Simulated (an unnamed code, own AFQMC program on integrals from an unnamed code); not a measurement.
# NO (doublet): quantum Monte Carlo beside coupled cluster at distance N1–O2 = 3.033 Å, cc-pVDZ, part 2 of 2

unnamed code, Gaussian basis, and an in-house AFQMC program on its integrals; all values are calculated; cc-pVDZ, frozen cores. The steps go on from the part before.

**12. Phaseless AFQMC, CISD trial on ROHF**

It reads the integrals that the CCSD(T) run on this determinant wrote.

On the command line:

```
afqmc ham --method phaseless --trial cisd --walkers 60 --populations 1 --least-time 40 --time-step 0.005 --steps-per-block 50 --equilibration-blocks 40 --max-blocks 300 --target-error 0.0008 --factor-cut 1e-05 --start spin_pure --seed 998 --release-times 0.24,0.51,0.99,1.62,2.4 --release-step 0.03 --release-every 4 --taylor-order 6
```

The log of the run:

```text
orbitals 26  electrons 6 5  factors 150 of 266
reference energy -128.60514940 Eh
CCSD correlation -0.76230431 Eh in 59 cycles, weight of the determinant in the CISD state 0.1927
energy of the start -129.367452 Eh
 block  time / (1/Eh)  mean weight  energy / Eh
     1     0.250  0.9965  -129.300178
     2     0.500  1.0002  -129.286445
     3     0.750  0.9966  -129.286848
     4     1.000  1.0018  -129.320234
     5     1.250  0.9973  -129.264384
     6     1.500  1.0004  -129.318329
     7     1.750  1.0020  -129.351946
     8     2.000  0.9995  -129.389397
     9     2.250  0.9997  -129.281406
    10     2.500  0.9998  -129.296193
    17     4.250  0.9988  -129.235040
    25     6.250  0.9992  -129.257651
    33     8.250  1.0010  -129.357092
    41    10.250  0.9905  -129.296411
    49    12.250  0.9979  -129.270454
    57    14.250  0.9970  -129.280742
    65    16.250  1.0032  -129.307179
    73    18.250  0.9986  -129.274229
    81    20.250  1.0034  -129.334227
    89    22.250  0.9991  -129.361888
    97    24.250  0.9959  -129.275582
   105    26.250  1.0001  -129.297200
   113    28.250  1.0047  -129.334462
   121    30.250  1.0005  -129.361702
   129    32.250  0.9977  -129.392500
   137    34.250  1.0010  -129.314451
   145    36.250  0.9988  -129.316489
   153    38.250  1.0006  -129.288799
   161    40.250  0.9994  -129.287642
   169    42.250  1.0035  -129.205077
   177    44.250  0.9942  -129.295854
   185    46.250  0.9981  -129.226252
   193    48.250  0.9986  -129.212435
   201    50.250  1.0011  -129.188566
   209    52.250  1.0016  -129.222526
   217    54.250  1.0022  -129.236215
   225    56.250  0.9988  -129.229707
   233    58.250  1.0001  -129.248366
   241    60.250  0.9977  -129.244193
   249    62.250  1.0031  -129.263887
   257    64.250  0.9975  -129.226459
   265    66.250  1.0000  -129.281552
   273    68.250  1.0007  -129.361654
   281    70.250  0.9995  -129.343819
   289    72.250  1.0044  -129.253633
   297    74.250  0.9999  -129.271597
   305    76.250  1.0001  -129.213334
   313    78.250  1.0014  -129.202758
   321    80.250  0.9973  -129.305223
   329    82.250  0.9990  -129.278472
   337    84.250  1.0024  -129.195964
blocks merged  error / Eh  count
     1  0.003039  300
     2  0.003600  150
     4  0.004269  75
     8  0.004938  37
    16  0.006447  18
    32  0.008572  9
released: time / (1/Eh)  energy / Eh  error  mean overlap
  0.24  -129.297805  0.006474  1.0058
  0.51  -129.307421  0.009477  1.0248
  0.99  -129.316601  0.012242  1.0421
  1.62  -129.361221  0.018647  1.0783
  2.40  -129.357963  0.020223  1.1205
energy -129.269270 +/- 0.006447 Eh
```

Energy -3517.5960 ± 0.1754 eV. The run doesn't count as converged. Caveats: constraint bias not in the error; error not settled; halves of the run differ; error above the target; amplitudes from another CCSD root; no end. The error still grows with block length (0.1344 to 0.2333 eV), so the bar may be too small.

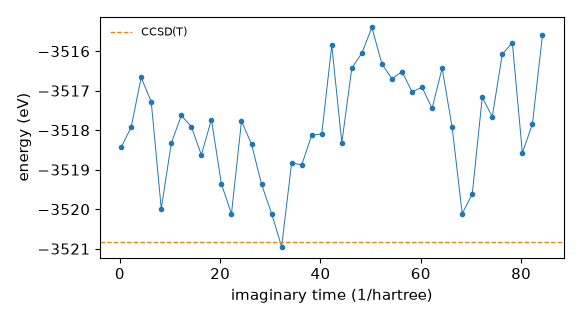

Block energies along the walk.

**13. Phaseless AFQMC, single-determinant trial on ROHF**

It reads the integrals that the CCSD(T) run on this determinant wrote.

On the command line:

```
afqmc ham --method phaseless --trial hf --walkers 120 --populations 1 --least-time 40 --time-step 0.005 --steps-per-block 20 --equilibration-blocks 160 --max-blocks 600 --target-error 0.0024000000000000002 --factor-cut 1e-05 --start spin_pure --seed 9337 --taylor-order 6
```

The log of the run:

```text
orbitals 26  electrons 6 5  factors 150 of 266
reference energy -128.60514940 Eh
CCSD correlation -0.76230431 Eh in 59 cycles, weight of the determinant in the CISD state 0.1927
energy of the start -128.605151 Eh
 block  time / (1/Eh)  mean weight  energy / Eh
     1     0.100  1.0027  -128.709006
     2     0.200  1.0038  -128.796587
     3     0.300  1.0035  -128.865735
     4     0.400  1.0031  -128.936372
     5     0.500  1.0014  -128.924809
     6     0.600  1.0032  -129.010246
     7     0.700  1.0045  -129.039827
     8     0.800  0.9999  -129.039105
     9     0.900  0.9971  -128.973525
    10     1.000  0.9998  -128.970237
    20     2.000  0.9988  -129.102428
    39     3.900  1.0039  -129.288694
    58     5.800  1.0013  -129.155476
    77     7.700  0.9998  -129.080406
    96     9.600  1.0074  -129.763986
   115    11.500  1.0002  -129.077116
   134    13.400  0.9949  -129.054926
   153    15.300  1.0000  -129.131651
   172    17.200  1.0022  -129.194607
   191    19.100  0.9987  -129.014818
   210    21.000  1.0018  -128.943891
   229    22.900  1.0041  -129.390860
   248    24.800  1.0023  -129.055677
   267    26.700  1.0040  -129.076916
   286    28.600  1.0000  -129.046869
   305    30.500  1.0041  -129.093193
   324    32.400  1.0010  -129.254478
   343    34.300  1.0026  -129.298616
   362    36.200  1.0032  -129.175247
   381    38.100  1.0009  -129.081392
   400    40.000  0.9997  -129.156150
   419    41.900  1.0023  -129.076036
   438    43.800  0.9987  -129.040861
   457    45.700  1.0049  -129.307961
   476    47.600  1.0019  -129.064054
   495    49.500  1.0041  -129.163007
   514    51.400  0.9995  -129.171160
   533    53.300  1.0000  -129.226952
   552    55.200  1.0004  -129.031332
   571    57.100  0.9993  -129.133047
   590    59.000  1.0025  -128.950444
   609    60.900  0.9984  -129.100260
   628    62.800  0.9993  -128.985468
   647    64.700  0.9923  -129.046585
   666    66.600  0.9988  -129.084211
   685    68.500  1.0009  -129.012755
   704    70.400  1.0039  -128.938434
   723    72.300  1.0018  -129.062504
   742    74.200  0.9954  -128.989863
blocks merged  error / Eh  count
     1  0.003730  600
     2  0.004808  300
     4  0.006136  150
     8  0.007495  75
    16  0.009032  37
    32  0.010917  18
    64  0.012668  9
energy -129.100145 +/- 0.010917 Eh
```

Hardware: 1 thread of Arm Neoverse V1, shared host.

Energy -3512.9939 ± 0.2971 eV. The run doesn't count as converged. Caveats: constraint bias not in the error; error above the target; amplitudes from another CCSD root; no end.

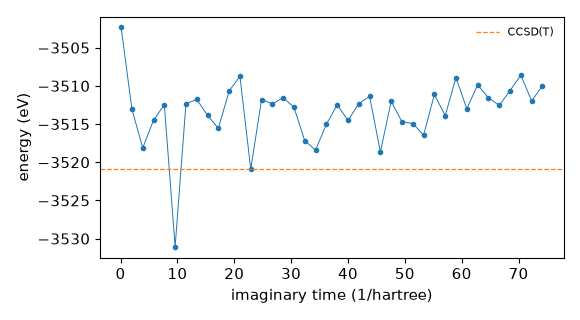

Block energies along the walk.

**14. Phaseless AFQMC, CISD trial on ROHF (settings varied)**

It reads the integrals that the CCSD(T) run on this determinant wrote.

On the command line:

```
afqmc ham --method phaseless --trial cisd --walkers 80 --populations 1 --least-time 40 --time-step 0.05 --steps-per-block 25 --equilibration-blocks 80 --max-blocks 160 --target-error 0.0016 --factor-cut 1e-05 --start determinant --seed 7167 --taylor-order 1
```

The log of the run:

```text
orbitals 26  electrons 6 5  factors 150 of 266
reference energy -128.60514940 Eh
CCSD correlation -0.76230431 Eh in 59 cycles, weight of the determinant in the CISD state 0.1927
energy of the start -129.367454 Eh
 block  time / (1/Eh)  mean weight  energy / Eh
     1     1.250  3.4999  -129.249376
     2     2.500  2.5064  -129.265484
     3     3.750  1.8536  -129.259789
     4     5.000  1.5047  -129.268254
     5     6.250  1.2161  -129.272404
     6     7.500  1.2264  -129.232895
     7     8.750  1.0735  -129.272381
     8    10.000  1.0234  -129.192280
     9    11.250  1.0047  -129.146570
    10    12.500  1.0826  -129.227558
    13    16.250  1.0112  -129.284287
    19    23.750  1.0281  -129.151001
    25    31.250  0.9980  -129.219871
    31    38.750  1.0900  -129.207306
    37    46.250  0.9649  -129.120208
    43    53.750  0.9810  -129.194057
    49    61.250  0.9237  -129.185788
    55    68.750  1.0673  -129.147806
    61    76.250  0.8949  -129.126603
    67    83.750  0.9904  -129.188001
    73    91.250  0.9950  -129.073127
    79    98.750  0.9273  -129.064818
    85   106.250  0.9744  -129.195303
    91   113.750  1.0615  -129.192130
    97   121.250  0.9924  -129.080041
   103   128.750  0.9776  -129.179398
   109   136.250  1.0268  -129.108851
   115   143.750  1.0157  -129.201274
   121   151.250  0.9143  -129.258995
   127   158.750  0.9948  -129.218523
   133   166.250  0.9735  -129.143667
   139   173.750  0.9891  -129.170571
   145   181.250  1.0594  -129.076786
   151   188.750  1.0436  -129.208554
   157   196.250  1.0131  -129.217566
   163   203.750  1.0025  -129.136140
   169   211.250  0.9961  -129.120942
   175   218.750  1.0407  -129.102151
   181   226.250  1.0156  -129.241027
   187   233.750  0.9768  -129.162494
   193   241.250  0.9547  -129.168421
   199   248.750  0.9584  -129.188618
   205   256.250  0.9452  -129.113456
   211   263.750  1.0494  -129.150507
   217   271.250  0.9763  -129.104839
   223   278.750  0.9900  -129.101779
   229   286.250  0.9716  -129.144757
   235   293.750  0.9939  -129.048647
blocks merged  error / Eh  count
     1  0.003988  160
     2  0.004398  80
     4  0.004599  40
     8  0.004957  20
    16  0.004812  10
energy -129.144347 +/- 0.004957 Eh
```

Hardware: 1 thread of Arm Neoverse V1, shared host.

Energy -3514.1967 ± 0.1349 eV. The run doesn't count as converged. Caveats: constraint bias not in the error; error above the target; amplitudes from another CCSD root; no end.

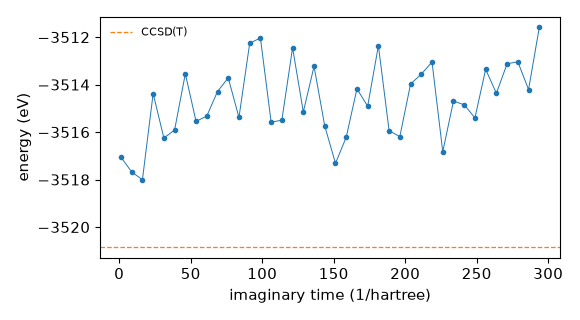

Block energies along the walk.

**15. All levels side by side**

On the UHF determinant, counted from CCSDT(Q) (a yardstick, not exact):

```
                                                             level  energy (eV)  from CCSDT(Q) (meV)  statistical error (meV)
                                                                HF   -3515.2603              +5608.8                                  
                                                               MP2   -3519.9714               +897.8                                  
                                                              CCSD   -3520.8191                +50.0                                  
                                                           CCSD(T)   -3520.8577                +11.4                                  
                                                          CCSDT(Q)   -3520.8692                  0.0                                  
               Phaseless AFQMC, CISD trial, step 0.005, 60 walkers   -3520.8663                 +2.9                      4.9
Phaseless AFQMC, single-determinant trial, step 0.005, 120 walkers   -3520.9158                -46.6                     47.6
```

The functionals' totals stand on their own zeros and serve differences with other points: PBE -3523.922 eV; r2SCAN -3526.653 eV; PBE0 -3524.567 eV; B3LYP -3528.216 eV; wB97M-V -3527.381 eV; B2PLYP -3525.620 eV.

**16. Results**

This closing draws on all 2 parts.

| quantity | value |
| --- | --- |
| CCSD(T) on UHF from CCSDT(Q) | +11.4 meV |
| Phaseless AFQMC, CISD trial on UHF from CCSDT(Q) | +2.9 ± 4.9 meV |
| Phaseless AFQMC, single-determinant trial on UHF from CCSDT(Q) | -46.6 ± 47.6 meV |

**Reading.** On UHF the phaseless walk with the CISD trial lies +2.9 meV from CCSDT(Q), within three error bars. Error bars are statistical and leave out the constraint, the time step and what remains of the start.
